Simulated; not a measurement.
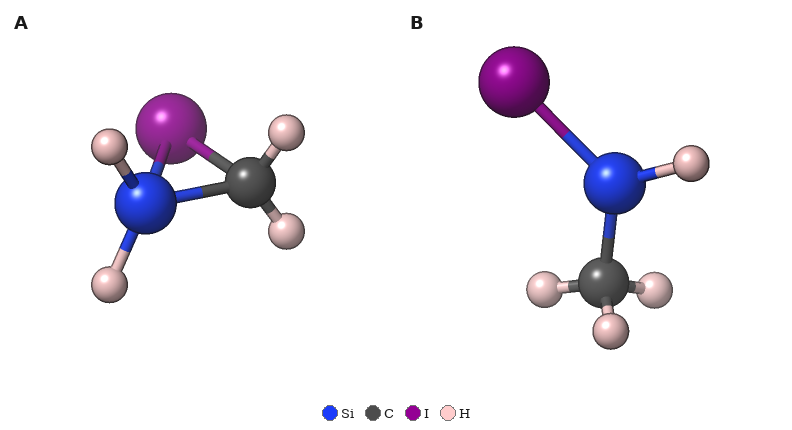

2 stationary structures of one formula. Charge +1, singlet. Geometries: PBE0-D4/def2-TZVP. Electronic energies: PBE-D4/def2-TZVPP, without zero-point energy. No frequency run is at hand to confirm each as a minimum. Each is one conformer, not always the lowest.

> Which is lowest in energy, and by how much?

B is lowest (Cs); A lies 23.4 kcal/mol above it (Cs).

Give E(B) − E(A) in kcal/mol at these levels too: PBE0-D4/def2-TZVP; ωB97M-V/def2-TZVPP; r2SCAN-D4/def2-TZVPP; B3LYP-D4/def2-TZVPP; RHF-CCSD(T) (frozen core)/def2-TZVPP; PBE0-D4/def2-TZVPP; PBE-D4/def2-TZVPP.

```json
{"level": "PBE0-D4/def2-TZVP", "E(B) − E(A) (kcal/mol)": "−23.9"}
{"level": "ωB97M-V/def2-TZVPP", "E(B) − E(A) (kcal/mol)": "−24.2"}
{"level": "r2SCAN-D4/def2-TZVPP", "E(B) − E(A) (kcal/mol)": "−24.2"}
{"level": "B3LYP-D4/def2-TZVPP", "E(B) − E(A) (kcal/mol)": "−25.1"}
{"level": "RHF-CCSD(T) (frozen core)/def2-TZVPP", "E(B) − E(A) (kcal/mol)": "−22.6"}
{"level": "PBE0-D4/def2-TZVPP", "E(B) − E(A) (kcal/mol)": "−24.0"}
{"level": "PBE-D4/def2-TZVPP", "E(B) − E(A) (kcal/mol)": "−23.4"}
```

Run times: 14 timed runs behind this (inputs of 7 atoms) took 2.1 to 67 s of wall time each (median 4.3 s), on 2 threads of Arm Neoverse V2. Of these: PBE-D4/def2-TZVPP (2 runs), 2.1 to 2.2 s each; CCSD(T)/def2-TZVPP (2 runs), 26 to 67 s each. This isn't a like-for-like benchmark. The hosts were shared, and the program was a development build.
